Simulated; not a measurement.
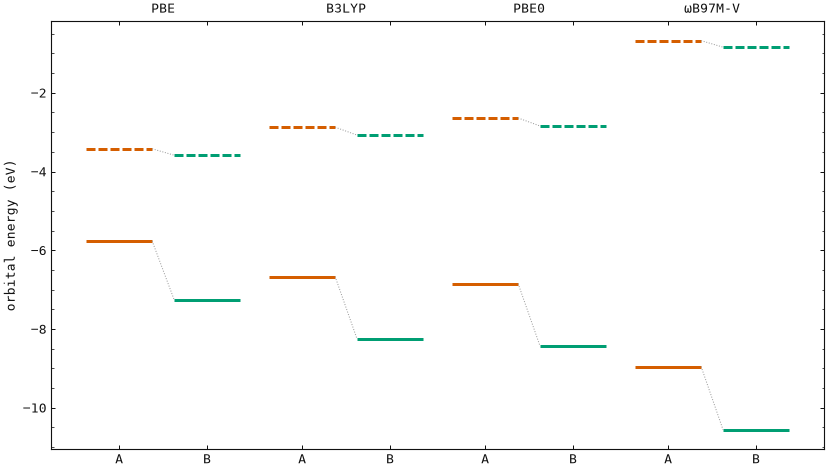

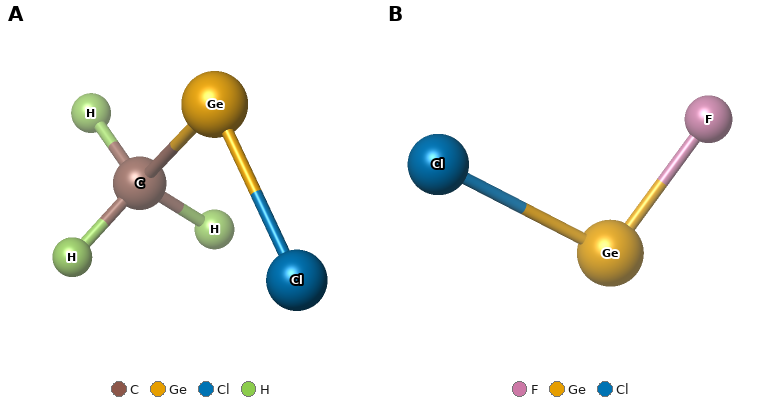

One change: A, CH₃ClGe (SMILES [CH3][Ge][Cl]), becomes B, GeClF (SMILES [F][Ge][Cl]). CH₃ on Ge is replaced by F. HOMO (solid) and LUMO (dashed) computed in def2-TZVPP at PBE0-D4/def2-TZVP geometries, both minima by their frequencies, gas phase.

**What does the change do to HOMO and LUMO?**

PBE: the HOMO falls by 1.49 eV, the LUMO falls by 0.16 eV, and the separation goes from 2.34 to 3.67 eV. B3LYP: the HOMO falls by 1.59 eV, the LUMO falls by 0.20 eV, and the separation goes from 3.79 to 5.18 eV. PBE0: the HOMO falls by 1.59 eV, the LUMO falls by 0.20 eV, and the separation goes from 4.21 to 5.59 eV. ωB97M-V: the HOMO falls by 1.61 eV, the LUMO falls by 0.17 eV, and the separation goes from 8.28 to 9.72 eV.

**Do the functionals agree on the effect?**

They agree on the direction for both levels; the HOMO shift lies between −1.61 and −1.49 eV and the LUMO shift between −0.20 and −0.16 eV, while the separations themselves differ by up to 6.1 eV between functionals.
